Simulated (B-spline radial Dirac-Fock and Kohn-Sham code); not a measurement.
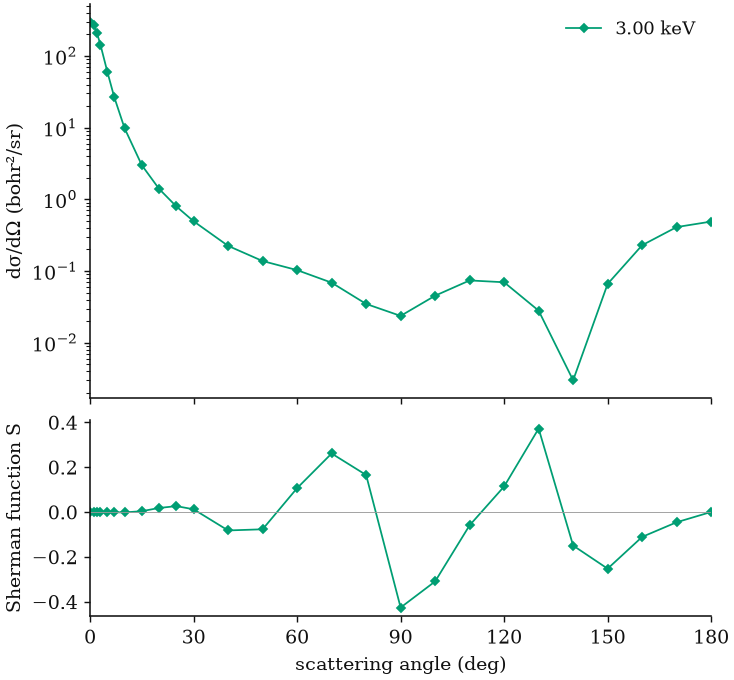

Fig. 1. Differential cross section for elastic electron scattering and the Sherman function against angle at 3.00 keV, computed at the marked angles. Species: the seaborgium atom. Level of theory: Dirac partial waves in the static Dirac–Fock field with Furness–McCarthy exchange, no polarisation or absorption; calculated with a B-spline radial code.

At 3.00 keV the cross section is 294 bohr²/sr at 0°, 0.024 at 90° and 0.49 at 180°, with minima near 90° and 140°; among the marked angles the Sherman function is largest in size at 90° (−0.43), though it can peak far more sharply between them at a deep minimum; the integral is 7.28 bohr².
